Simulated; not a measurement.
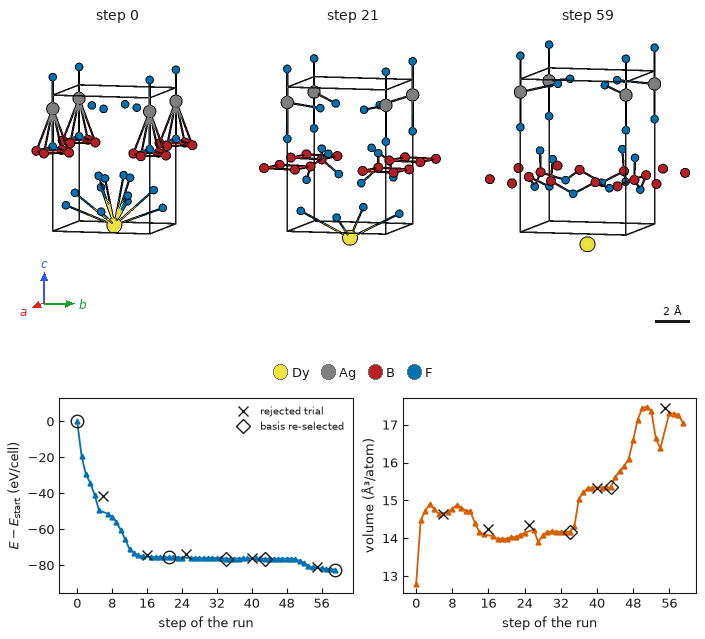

Frames of a relaxation of crystalline DyAgB$_{4}$F$_{16}$ (built on the drawn start type), marked on the history of the run. Style: ball-and-stick. Shown: the cell of the calculation, slightly off an axis.

These are results of an electronic-structure code, DFT PBE, scalar-relativistic, plane waves, PAW, not measurements.

The input:
```yaml
crystal:
  lattice:
    - [5.9092182221, 0.0, 0.0]
    - [0.0, 5.9092182221, 0.0]
    - [0.0, 0.0, 8.0517521833]
  atoms:
    - { symbol: Dy, position: [0.5, 0.5, 0.01552402], spin: 5.0 }
    - { symbol: Ag, position: [0.0, 0.0, 0.90009337] }
    - { symbol: B, position: [0.04231225, 0.18021014, 0.58381662] }
    - { symbol: B, position: [0.95768775, 0.81978986, 0.58381662] }
    - { symbol: B, position: [0.81978986, 0.04231225, 0.58381662] }
    - { symbol: B, position: [0.18021014, 0.95768775, 0.58381662] }
    - { symbol: F, position: [0.0, 0.0, 0.13181235] }
    - { symbol: F, position: [0.0, 0.5, 0.15314664] }
    - { symbol: F, position: [0.5, 0.0, 0.15314664] }
    - { symbol: F, position: [0.67500717, 0.45131183, 0.3724052] }
    - { symbol: F, position: [0.32499283, 0.54868817, 0.3724052] }
    - { symbol: F, position: [0.54868817, 0.67500717, 0.3724052] }
    - { symbol: F, position: [0.45131183, 0.32499283, 0.3724052] }
    - { symbol: F, position: [0.74385827, 0.45501286, 0.88858539] }
    - { symbol: F, position: [0.25614173, 0.54498714, 0.88858539] }
    - { symbol: F, position: [0.54498714, 0.74385827, 0.88858539] }
    - { symbol: F, position: [0.45501286, 0.25614173, 0.88858539] }
    - { symbol: F, position: [0.84396924, 0.7312191, 0.26450231] }
    - { symbol: F, position: [0.15603076, 0.2687809, 0.26450231] }
    - { symbol: F, position: [0.2687809, 0.84396924, 0.26450231] }
    - { symbol: F, position: [0.7312191, 0.15603076, 0.26450231] }
    - { symbol: F, position: [0.0, 0.0, 0.6228879] }
basis:
  ecutwfc: 420
  ecutrho_ratio: 4
kpoints:
  mp_grid: { grid: [4, 4, 4] }
hamiltonian:
  xc: pbe
scf:
  occupations: { method: gaussian, width: 0.05 }
output:
  forces: true
  stress: true
  eigenvalues: true
  populations: true
magnetization:
  spin_polarized: true
relax:
  f_tol: 0.01
  max_steps: 60
  cell: { stress_tol: 0.04 }
```

Launched with:
```bash
dft run input.yaml --threads 8 --pin off --max-ram 14336MiB --backend cpu --events-out ev --progress --plain --runs-dir out
```

Question: Describe the path.

Answer: The relaxation stopped without meeting its thresholds, so the last structure isn't shown to be converged. The largest moves relative to the cell, 2.97 Å, are those of B3, B4, B5 and B6. B5 goes roughly along [1 1 −1]. By element the largest moves are B 2.97 Å, F 2.51 Å, Dy 1.11 Å, Ag 0.13 Å. Cell: a = b 5.909 → 6.436 Å (+8.9 %), c 8.052 → 9.060 Å (+12.5 %). Volume +33.5 %. Some distances before and after: F10–F12 1.518 → 4.900 Å, Dy1–F10 3.067 → 6.360 Å, B3–F9 4.525 → 1.530 Å, Ag2–B3 2.772 → 5.532 Å. New bonds form: B3–F13 (3.08 → 1.30 Å), B3–F19 (2.71 → 1.55 Å), B3–F20 (3.51 → 1.54 Å), B3–F9 (4.52 → 1.53 Å). Bonds break: Ag2–B3 (2.77 → 5.53 Å), Ag2–B4 (2.77 → 5.53 Å), Ag2–B5 (2.77 → 5.53 Å), Ag2–B6 (2.77 → 5.53 Å). Bond angles that change, for instance: F14–Dy1–F15 110.2° → 149.8°, F14–Dy1–F16 70.9° → 86.1°. The space group stays P4 (No. 75). Over 52 accepted moves (59 points after the start) the energy falls by 82.463 eV per cell of the calculation. Largest force component: 26 eV/Å at the start, 0.55 eV/Å at the end. The pressure goes from 52.55 to 0.33 GPa. The line search rejected the trial steps at points 6, 16, 25, 40, 55 of the run. The SCF was repeated twice at an unchanged geometry on a basis and grid sized afresh for the cell, which shifted the energy by 0.268 eV per cell of the calculation at most. The program noted that the starting moments weren't kept. From step 0 to 21: F atoms move most (1.70 Å), volume +9.8 %, energy −75.573 eV per cell of the calculation. From step 21 to 59: B and F atoms move most (1.40 Å), volume +21.5 %, energy −6.890 eV per cell of the calculation.

Limits of the set-up: 4f states are treated without a Hubbard U.

Cost: the PBE cell relaxation behind this (22 atoms in its input) lasted 19 min of wall time on 8 threads of Intel Xeon 6975P-C (Granite Rapids), with a peak memory of 2.7 GiB. The host was shared, and the program was a development build.
